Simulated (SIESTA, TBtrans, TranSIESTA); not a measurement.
## two Ta(100) faces with their outer planes 3.2 Å apart: electron transport

How does two Ta(100) faces with their outer planes 3.2 Å apart carry current as the voltage rises? The current runs along the third cell vector; the first and last atoms are layers of the leads.

Program: SIESTA 5.4.2, TranSIESTA 5.4.2 and TBtrans 5.4.2. Level of theory: PBE, numerical atomic orbitals (DZP), PseudoDojo norm-conserving files converted to PSML; Green functions with half-infinite leads, in the first sound run; inputs show where later runs differ. Results are calculated unless marked as measured.

### 1. Set-up

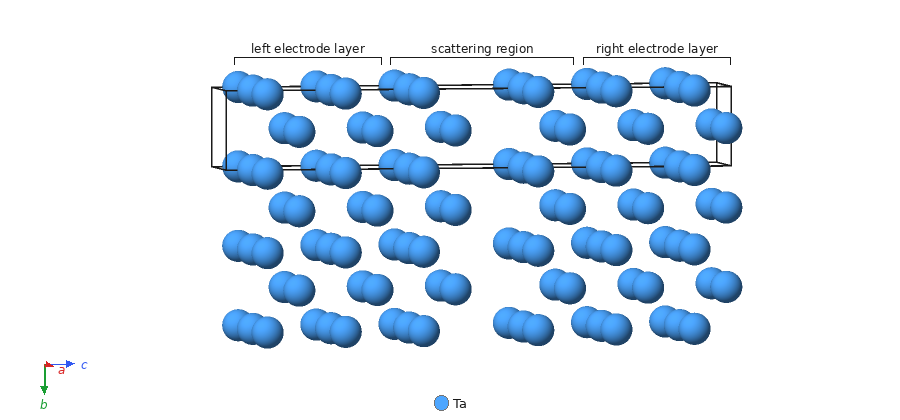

The cell as given, from the side, with the c axis across the page (tantalum blue). 2×3×1 cells are drawn. Some periodic images of atoms are drawn too.

The cell holds 12 atoms: 12 Ta. Its edges and angles: a = 3.320 Å, b = 3.320 Å, c = 21.460 Å, α = 90.0°, β = 90.0°, γ = 90.0°. Regions: left electrode layer, 4 atoms (4 Ta); scattering region, 4 atoms (4 Ta); right electrode layer, 4 atoms (4 Ta). The structure's axis is c.

As a file:

```
Ta
1.0
     3.32000    0.00000    0.00000
     0.00000    3.32000    0.00000
     0.00000    0.00000   21.46000
Ta
12
Direct
  0.00000 0.00000 0.03868
  0.50000 0.50000 0.11603
  0.00000 0.00000 0.19338
  0.50000 0.50000 0.27074
  0.00000 0.00000 0.34809
  0.50000 0.50000 0.42544
  0.00000 0.00000 0.57456
  0.50000 0.50000 0.65191
  0.00000 0.00000 0.72926
  0.50000 0.50000 0.80662
  0.00000 0.00000 0.88397
  0.50000 0.50000 0.96132
```

### 2. One principal layer of the lead

The half-infinite leads enter through self-energies, which come from the Hamiltonian of one bulk principal layer. This run also gives the lead's Fermi level, to which the junction is matched.

Input file ELEC.fdf:

```
SystemLabel ELEC
NumberOfAtoms 4
NumberOfSpecies 1
%block ChemicalSpeciesLabel
  1 73 Ta
%endblock ChemicalSpeciesLabel
LatticeConstant 1.0 Ang
%block LatticeVectors
  3.320000 0.000000 0.000000
  0.000000 3.320000 0.000000
  0.000000 0.000000 6.640000
%endblock LatticeVectors
AtomicCoordinatesFormat Ang
%block AtomicCoordinatesAndAtomicSpecies
  0.000000 0.000000 0.830000 1
  1.660000 1.660000 2.490000 1
  0.000000 0.000000 4.150000 1
  1.660000 1.660000 5.810000 1
%endblock AtomicCoordinatesAndAtomicSpecies
XC.Functional GGA
XC.Authors PBE
PAO.BasisSize DZP
PAO.EnergyShift 0.01 Ry
PAO.SplitNorm 0.15
Mesh.Cutoff 300 Ry
ElectronicTemperature 300 K
Spin non-polarized
MaxSCFIterations 200
SCF.MustConverge true
SCF.DM.Tolerance 0.0001
SCF.H.Tolerance 0.001 eV
SCF.Mixer.Method Pulay
SCF.Mixer.Weight 0.05
SCF.Mixer.History 10
WriteMullikenPop 1
%block kgrid.MonkhorstPack
  8 0 0 0.0
  0 8 0 0.0
  0 0 14 0.0
%endblock kgrid.MonkhorstPack
Diag.ParallelOverK true
TS.HS.Save true
TS.DE.Save true
```

Launch:

```
OMP_NUM_THREADS=1 mpirun -n 8 siesta ELEC.fdf > main.lead.out
```

The log of the run:

```text
[set-up: chosen lines alone; mixer, timer, moment and ruler lines and repeats of a warning are left out throughout]
                           *  WELCOME TO SIESTA  *
reinit: Reading from file ELEC.fdf
reinit: System Label: ELEC
Semicore shell(s) with  8 electrons included in the valence for Ta
%block PAO.Basis                 # Define Basis set
# WARNING: This information might be incomplete!
Ta                    5                    # Species label, number of l-shells
 n=5   0   1                         # n, l, Nzeta
   2.856
   1.000
 n=6   0   2                         # n, l, Nzeta
   6.776      5.012
   1.000      1.000
 n=5   1   1                         # n, l, Nzeta
   3.407
   1.000
 n=6   1   1                         # n, l, Nzeta
   6.776
   1.000
 n=5   2   2                         # n, l, Nzeta
   6.057      4.231
   1.000      1.000
%endblock PAO.Basis
siesta: System type = bulk
initatomlists: Number of atoms, orbitals, and projectors:      4    76   128
redata: Spin configuration                          = none
redata: Mesh Cutoff                                 =   300.0000 Ry
redata: Max. number of SCF Iter                     =      200
Total number of electrons:    52.000000
siesta: k-grid: Number of k-points = 488
Attempting to read DM from file... Failed...
InitMesh: MESH = 36 x 36 x 72 = 93312
InitMesh: Mesh cutoff (required, used) =   300.000   324.961 Ry
[...]
iscf     Eharris(eV)        E_KS(eV)     FreeEng(eV)     dDmax    Ef(eV) dHmax(eV)
   scf:    1    -7079.882229    -7080.986430    -7080.995951  0.721360 -2.813639  5.249567
   scf:    2    -7081.614792    -7081.302763    -7081.312344  0.018899 -2.862036  4.854755
   scf:    3    -7084.345432    -7083.163192    -7083.175221  0.196154 -3.539033  0.037239
   scf:    4    -7083.164395    -7083.163971    -7083.176014  0.003818 -3.524208  0.073413
   scf:    5    -7083.165109    -7083.164562    -7083.176631  0.010390 -3.538685  0.011110
   scf:    6    -7083.164573    -7083.164568    -7083.176637  0.000229 -3.539358  0.008370
   scf:    7    -7083.164569    -7083.164569    -7083.176640  0.001043 -3.542762  0.001549
mix: Pulay -- inversion failed, > SVD [rank/size] 3 / 6
   scf:    8    -7083.164570    -7083.164570    -7083.176641  0.000106 -3.542356  0.000254
   scf:    9    -7083.164570    -7083.164570    -7083.176641  0.000009 -3.542322  0.000135
SCF Convergence by DM+H criterion
max |DM_out - DM_in|         :     0.0000092798
max |H_out - H_in|      (eV) :     0.0001352049
SCF cycle converged after 9 iterations
[...]
siesta: E_KS(eV) =            -7083.1646
[...]
Max    0.000000    constrained
[...]
siesta: Final energy (eV):
siesta:  Band Struct. =   -1572.855929
siesta:       Kinetic =    1859.616721
siesta:       Hartree =     801.902644
siesta:         Edftu =       0.000000
siesta:       Eso     =       0.000000
siesta:    Ext. field =       0.000000
siesta:         Exch. =   -1497.572097
siesta:         Corr. =    -111.235603
siesta:     Bulk bias =       0.000000
siesta:   Exch.-corr. =   -1608.807700
siesta:  Ion-electron =   -3929.164748
siesta:       Ion-ion =   -4206.711487
siesta:       Ekinion =       0.000000
siesta: D3 dispersion =       0.000000
siesta:         Total =   -7083.164570
siesta:         Fermi =      -3.542322
[...]
WARNING: BASIS_ENTHALPY and BASIS_HARRIS_ENTHALPY files are deprecated. They will be removed in future releases.
[...]
Mulliken Atomic Populations:
Atom #   charge [q] valence [e]  Species
     1    -0.000000   13.000000  Ta
     2    -0.000000   13.000000  Ta
     3     0.000000   13.000000  Ta
     4     0.000000   13.000000  Ta
--------------------
 Total    -0.000000
[...]
Job completed
Job completed
```

Elapsed: 6.8 s, on 8 MPI ranks of Arm Neoverse V2, shared host; peak memory 1.4 GiB.

Numbers from this step:

| Item | Value |
| --- | --- |
| free energy | -7083.1766 eV |
| Fermi energy | -3.542 eV |
| orbitals | 76 |
| largest coupling past the next principal layer | 0 eV |

SIESTA lists orbital radii in bohr. The longest on the lead's atoms, 6.78 bohr, is 3.59 Å, so two such orbitals overlap up to 7.17 Å; the nearest atoms of layers two apart are 8.63 Å apart. The projectors of the pseudopotentials let the Hamiltonian reach a little farther than the overlap.

A principal layer may touch only the next one. The stored Hamiltonian has no element past the next layer.

(Continued in part 2 of 5.)

[Logs are printed without paths, hosts, clocks, repeated set-up lines and the standing remarks that a program may print on its own settings, such as how far it seeks lower states.]

[Hosts, paths, dates, database ids (printed as entryN), source tags and the programs' standing remarks are cut or masked in the printed files.]

[The hand estimate by Mott's formula is printed only where it lies within 25 % of the full integral.]
